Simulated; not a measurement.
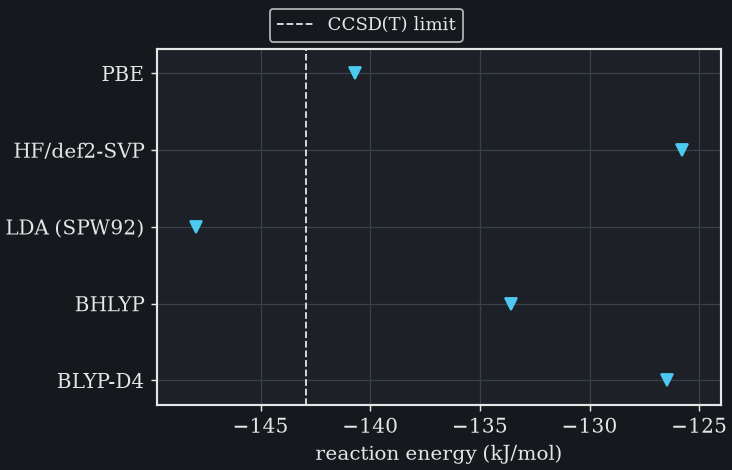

Electronic reaction energy of CH₅FOSeSi (F[SiH2]OC[SeH]) + CH₇AlSi ([AlH2][CH2][SiH3]) → CH₇AlSeSi ([AlH2][CH2][SiH2][SeH]) + CH₅FOSi (CO[SiH2]F) (SMILES in brackets) at several levels (functionals in def2-TZVPP unless a basis is named), isolated molecules at PBE0-D4 triple-zeta geometries, minima by their frequencies, no zero-point or thermal terms. The line is frozen-core CCSD(T) at the basis limit (MP2 extrapolated from triple and quadruple zeta, plus CCSD(T) less MP2 in a smaller set). No dispersion term is added to PBE and BHLYP. The distance of HF/def2-SVP to the limit includes basis error. The limit lies 5.5 kJ/mol from CCSD(T)/def2-TZVPP, so the line itself is uncertain by a part of that.

> What do zero-point energy and temperature add?

Zero-point change 8.8 kJ/mol; at 298.15 K and 1 bar the CCSD(T) limit plus thermal terms gives an enthalpy of reaction of −135.1 and a free energy of −129.2 kJ/mol (harmonic PBE0-D4 modes, ideal gas).

> Which level comes closest to the line (CCSD(T) limit), and which misses most?

Closest PBE (−140.7 kJ/mol), against −142.9 kJ/mol; farthest HF/def2-SVP (−125.8 kJ/mol).

Caveats: no scalar relativity up to krypton; outer-core shells are correlated without core-valence functions, which makes the correlated values less sure; one conformer of each flexible molecule.
